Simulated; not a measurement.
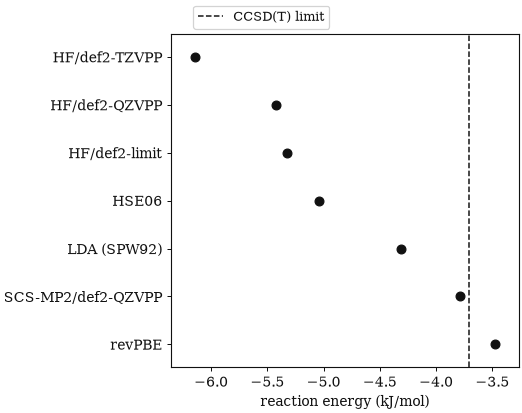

Electronic reaction energy of Si₂H₅O₂Br (O[SiH](Br)O[SiH3]) + InH₂OBr ([OH][InH][Br]) → SiH₃O₂Br (O[SiH](O)Br) + InSiH₄OBr ([SiH3][O][InH][Br]) (SMILES in brackets) at several levels (functionals in def2-TZVPP unless a basis is named), isolated molecules at PBE0-D4 triple-zeta geometries, minima by their frequencies, no zero-point or thermal terms. The line is frozen-core CCSD(T) at the basis limit (MP2 extrapolated from triple and quadruple zeta, plus CCSD(T) less MP2 in a smaller set). The distance of SCS-MP2/def2-QZVPP to the limit includes basis error. Core potentials past Kr.

**Which level comes closest to the line (CCSD(T) limit), and which misses most?**

Closest SCS-MP2/def2-QZVPP (−3.8 kJ/mol), against −3.7 kJ/mol; farthest HF/def2-TZVPP (−6.1 kJ/mol).

**What do zero-point energy and temperature add?**

Zero-point change −0.2 kJ/mol; at 298.15 K and 1 bar the CCSD(T) limit plus thermal terms gives an enthalpy of reaction of −3.8 and a free energy of −2.5 kJ/mol (harmonic PBE0-D4 modes, ideal gas).

Caveats: no scalar relativity up to krypton; outer-core shells are correlated without core-valence functions, which makes the correlated values less sure; spin-orbit coupling is left out, and with In it can shift these values; one conformer of each flexible molecule.
